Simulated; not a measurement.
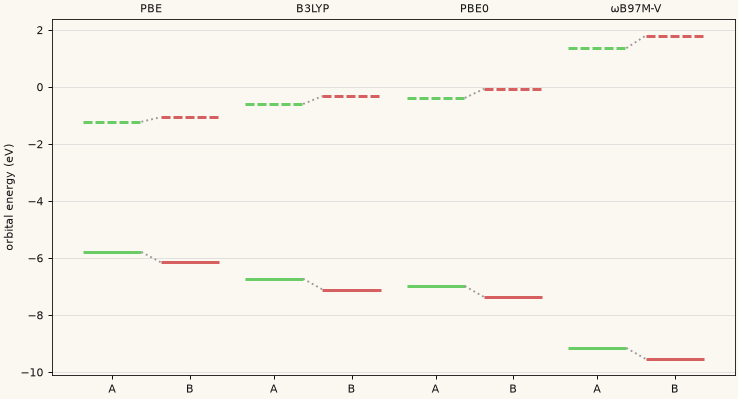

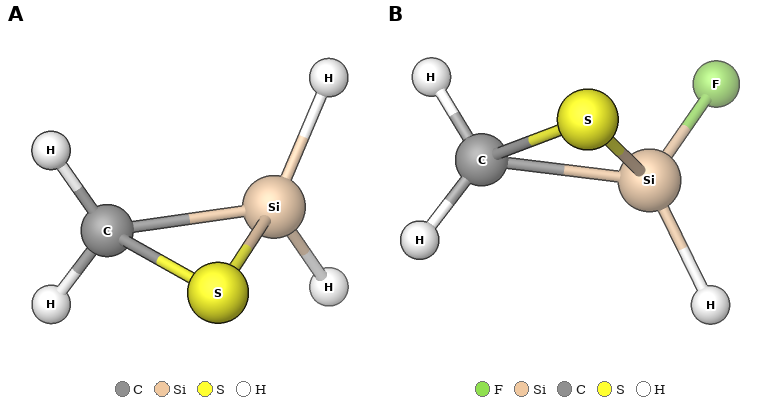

One change: A, CH₄SSi (SMILES C1[SiH2]S1), becomes B, CH₃FSSi (SMILES F[Si@@H]1CS1). H on Si is replaced by F. HOMO (solid) and LUMO (dashed) computed in def2-TZVPP at PBE0-D4/def2-TZVP geometries, both minima by their frequencies, gas phase. Empty levels above zero depend strongly on the basis.

> What does the change do to HOMO and LUMO?

PBE: the HOMO falls by 0.36 eV, the LUMO rises by 0.16 eV, and the separation goes from 4.57 to 5.09 eV. B3LYP: the HOMO falls by 0.38 eV, the LUMO rises by 0.28 eV, and the separation goes from 6.12 to 6.78 eV. PBE0: the HOMO falls by 0.39 eV, the LUMO rises by 0.32 eV, and the separation goes from 6.60 to 7.30 eV. ωB97M-V: the HOMO falls by 0.39 eV, the LUMO rises by 0.44 eV, and the separation goes from 10.51 to 11.34 eV.

> Do the functionals agree on the effect?

They agree on the direction for both levels; the HOMO shift lies between −0.39 and −0.36 eV and the LUMO shift between 0.16 and 0.44 eV, while the separations themselves differ by up to 6.3 eV between functionals.
